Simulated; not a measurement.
# How methods differ on AlHClO (SMILES [O][AlH][Cl])

AlHClO has 4 atoms, charge 0, and is taken as a doublet. SMILES: `[O][AlH][Cl]`. Geometry: relaxed at PBE0-D4/def2-TZVP.

```xyz
4

O     0.2906   -1.0359    1.3506
Al    0.1184    0.0490    0.0156
Cl   -1.5732   -0.2106   -1.1688
H     1.2197    1.1373   -0.2178
```

Quantity: the energy change with the Al2–Cl3 bond stretched from 2.081 to 3.122 Å, in eV. The values are calculated.

```
           level                    kind  program  value (eV)  less FCI/STO-3G  CPU time (all runs)
   USVWN5/STO-3G                     LDA  unnamed        3.35            -0.52                9.9 s
 U-revPBE/STO-3G                     GGA  unnamed        3.09            -0.78                8.3 s
U-r2SCAN0/STO-3G         hybrid meta-GGA  unnamed        3.82            -0.05                 18 s
    UPBE0/STO-3G           global hybrid  unnamed        3.68            -0.19                  6 s
U-wB97M-V/STO-3G  range-separated hybrid  unnamed        3.92            +0.05                 90 s
  UB2PLYP/STO-3G           double hybrid  unnamed        3.80            -0.07                7.1 s
  RPA@PBE/STO-3G                     RPA  unnamed        3.10            -0.77                 15 s
     UMP2/STO-3G     perturbation theory  unnamed        4.27            +0.40                1.2 s
UCCSDT(Q)/STO-3G   coupled cluster or CI  unnamed        3.86            -0.01                4.8 s
      FCI/STO-3G      exact in the basis  unnamed        3.87             0.00                 29 s
```

FCI/STO-3G is exact within its basis and frozen core, so for wave-function methods in that basis the difference is their error; functionals converge differently with the basis, so for them it is only a difference. The first shape isn't each level's own minimum. The values span 3.09 to 4.27 eV. Spin contamination of the reference (⟨S²⟩ at least 0.1 too high) touches UB2PLYP/STO-3G, UMP2/STO-3G, UCCSDT(Q)/STO-3G. All rows use very small basis sets, so even the best lies far from the true value. CPU times are rough (shared hosts): they show what a rung costs within a factor of a few.

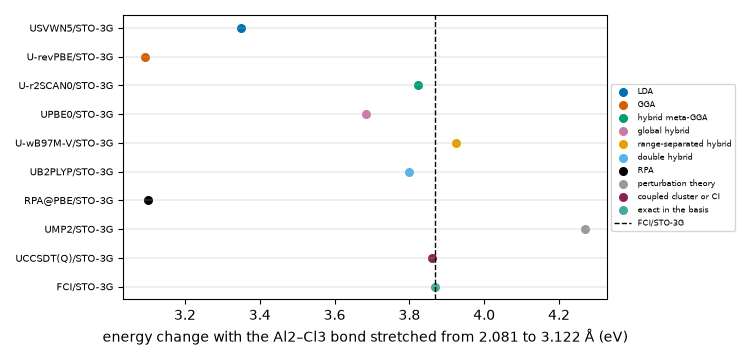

The values of the table, level by level.

Run times: 20 timed runs behind this (inputs of 4 atoms) took 0.34 to 53 s of wall time each (median 4.1 s), on one thread of Arm Neoverse V1. Launch command of the longest: `dft run input.yaml --threads 1 --pin off --max-ram 2610MiB --events-out events.jsonl --progress --plain --runs-dir runs`. The machines were shared, so the times are rough. The program was a development build.
